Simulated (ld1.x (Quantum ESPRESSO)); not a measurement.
## Pseudopotential generation, with input and output: Zn

Zinc (Zn, Z = 30), core [Ar], reference valence 3d10 4s2 4p0, valence charge 12. Level asked for: TM potential, PBE, scalar-relativistic, made with ld1.x (Quantum ESPRESSO) 7.5.

Input:
```
 &input
   title='Zn', zed=30., rel=1, dft='PBE', iswitch=3,
   config='[Ar] 3d10 4s2 4p0',
   nld=3, rlderiv=3.50, eminld=-3.0, emaxld=5.0, deld=0.02
 /
 &inputp
   pseudotype=2, tm=.true., lloc=0,
   nlcc=.false.,
   file_pseudopw='Zn.UPF', file_wfcaegen='ae.wfc', file_wfcncgen='nc.wfc', file_beta='beta', file_chi='chi'
 /
3
4P  2  1   0.00   0.00  3.20  3.20  0.0
3D  3  2  10.00   0.00  1.25  1.25  0.0
4S  1  0   2.00   0.00  1.90  1.90  0.0
 &test
   configts(1)='3d10 4s2 4p0'
 /
```

Run as:
```bash
ld1.x < Zn.in > Zn.out
```

Output:
```
     Program LD1 v.7.5
     --------------------------- All-electron run ----------------------------

     Zn
     scalar relativistic calculation

     atomic number is 30.00
     dft =PBE   lsd =0 sic =0 latt =0  beta=0.20 tr2=1.0E-14
     Exchange-correlation= PBE
                           (   1   4   3   4   0   0   0)
     mesh =1201 r(mesh) =  99.36527 a.u. xmin = -7.00 dx = 0.01250
     1 Ry =  13.60569312 eV, c = 137.03599908

     n l     nl                  e(Ry)          e(Ha)          e(eV)
     1 0     1S 1( 2.00)      -700.1289      -350.0645     -9525.7391
     2 0     2S 1( 2.00)       -85.1358       -42.5679     -1158.3320
     2 1     2P 1( 6.00)       -73.7947       -36.8974     -1004.0284
     3 0     3S 1( 2.00)        -9.4984        -4.7492      -129.2320
     3 1     3P 1( 6.00)        -6.1299        -3.0650       -83.4022
     3 2     3D 1(10.00)        -0.7453        -0.3726       -10.1401
     4 0     4S 1( 2.00)        -0.4394        -0.2197        -5.9784
     4 1     4P 1( 0.00)        -0.0820        -0.0410        -1.1157

     final scf error:  2.0E-15 reached in  27 iterations

     Etot =   -3592.040867 Ry,   -1796.020433 Ha,  -48872.205716 eV

     Ekin =    3649.231452 Ry,    1824.615726 Ha,   49650.323265 eV
     Encl =   -8655.752198 Ry,   -4327.876099 Ha, -117767.508157 eV
     Eh   =    1557.506062 Ry,     778.753031 Ha,   21190.949512 eV
     Exc  =    -143.026182 Ry,     -71.513091 Ha,   -1945.970336 eV

     normalization and overlap integrals

     s(1S/1S) =  1.000000  <r> =   0.0503  <r2> =    0.0034  r(max) =   0.0329
     s(2S/2S) =  1.000000  <r> =   0.2262  <r2> =    0.0604  r(max) =   0.1894
     s(2P/2P) =  1.000000  <r> =   0.1983  <r2> =    0.0482  r(max) =   0.1513
     s(3S/3S) =  1.000000  <r> =   0.6810  <r2> =    0.5360  r(max) =   0.5908
     s(3P/3P) =  1.000000  <r> =   0.7133  <r2> =    0.6015  r(max) =   0.5908
     s(3D/3D) =  1.000000  <r> =   0.9115  <r2> =    1.1324  r(max) =   0.5691
     s(4S/4S) =  1.000000  <r> =   2.6547  <r2> =    8.2934  r(max) =   2.0882
     s(4P/4P) =  1.000000  <r> =   4.3426  <r2> =   23.2889  r(max) =   3.0765

     ------------------------ End of All-electron run ------------------------

     --------------------- Generating NC pseudopotential ---------------------

      Generating local pot.: lloc=0, matching radius rcloc =   1.9000

      Wfc   4P  rcut= 3.234  Using Troullier-Martins method

      Wfc   3D  rcut= 1.251  Using Troullier-Martins method

     ------------------- End of pseudopotential generation -------------------

     --------------------------- All-electron run ----------------------------

     Zn
     scalar relativistic calculation

     atomic number is 30.00
     dft =PBE   lsd =0 sic =0 latt =0  beta=0.20 tr2=1.0E-14
     Exchange-correlation= PBE
                           (   1   4   3   4   0   0   0)
     mesh =1201 r(mesh) =  99.36527 a.u. xmin = -7.00 dx = 0.01250
     1 Ry =  13.60569312 eV, c = 137.03599908

     n l     nl                  e(Ry)          e(Ha)          e(eV)
     1 0     1S 1( 2.00)      -700.1289      -350.0645     -9525.7391
     2 0     2S 1( 2.00)       -85.1358       -42.5679     -1158.3320
     2 1     2P 1( 6.00)       -73.7947       -36.8974     -1004.0284
     3 0     3S 1( 2.00)        -9.4984        -4.7492      -129.2320
     3 1     3P 1( 6.00)        -6.1299        -3.0650       -83.4022
     3 2     3D 1(10.00)        -0.7453        -0.3726       -10.1401
     4 0     4S 1( 2.00)        -0.4394        -0.2197        -5.9784
     4 1     4P 1( 0.00)        -0.0820        -0.0410        -1.1157

     final scf error:  2.0E-15 reached in  27 iterations

     Etot =   -3592.040867 Ry,   -1796.020433 Ha,  -48872.205716 eV

     Ekin =    3649.231452 Ry,    1824.615726 Ha,   49650.323265 eV
     Encl =   -8655.752198 Ry,   -4327.876099 Ha, -117767.508157 eV
     Eh   =    1557.506062 Ry,     778.753031 Ha,   21190.949512 eV
     Exc  =    -143.026182 Ry,     -71.513091 Ha,   -1945.970336 eV

     normalization and overlap integrals

     s(1S/1S) =  1.000000  <r> =   0.0503  <r2> =    0.0034  r(max) =   0.0329
     s(2S/2S) =  1.000000  <r> =   0.2262  <r2> =    0.0604  r(max) =   0.1894
     s(2P/2P) =  1.000000  <r> =   0.1983  <r2> =    0.0482  r(max) =   0.1513
     s(3S/3S) =  1.000000  <r> =   0.6810  <r2> =    0.5360  r(max) =   0.5908
     s(3P/3P) =  1.000000  <r> =   0.7133  <r2> =    0.6015  r(max) =   0.5908
     s(3D/3D) =  1.000000  <r> =   0.9115  <r2> =    1.1324  r(max) =   0.5691
     s(4S/4S) =  1.000000  <r> =   2.6547  <r2> =    8.2934  r(max) =   2.0882
     s(4P/4P) =  1.000000  <r> =   4.3426  <r2> =   23.2889  r(max) =   3.0765

     ------------------------ End of All-electron run ------------------------

     Computing logarithmic derivative in   3.50809

 %%%%%%%%%%%%%%%%%%%%%%%%%%%%%%%%%%%%%%%%%%%%%%%%%%%%%%%%%%%%%%%%%%%%%%%%%%%%%%
     Error in routine run_pseudo (1):
     Errors in PS-KS equation
 %%%%%%%%%%%%%%%%%%%%%%%%%%%%%%%%%%%%%%%%%%%%%%%%%%%%%%%%%%%%%%%%%%%%%%%%%%%%%%

     stopping ...
```

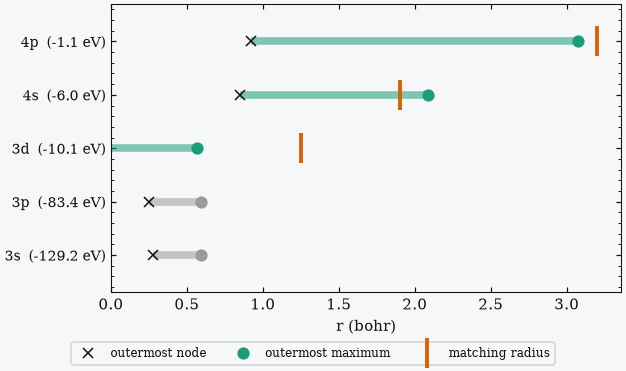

Figure 1. Outer shells of the all-electron reference atom: each bar runs from the outermost node (or the nucleus) to the outermost maximum of u(r); the tick is the radius chosen for the pseudo-wave. Shells without a tick have no pseudo-wave of their own. Levels, nodes and maxima are from ld1.x, scalar-relativistic.

- Radii against the shells: 3d: 1.25 bohr, outside the maximum; 4s: 1.90 bohr, between node and maximum; 4p: 3.20 bohr, outside the maximum.

What the run reported:

```
quantity                      value
 outcome        ended with an error
hardware  1 CPU thread, shared host
```

What went wrong:

The generator stopped with the message “run_pseudo: Errors in PS-KS equation”. In words: the pseudo-atom solver did not find the valence states with the expected number of nodes, which is the usual sign of a ghost state.

Timing: the calculation behind this lasted 0.38 s of wall time on one thread (processor not recorded).
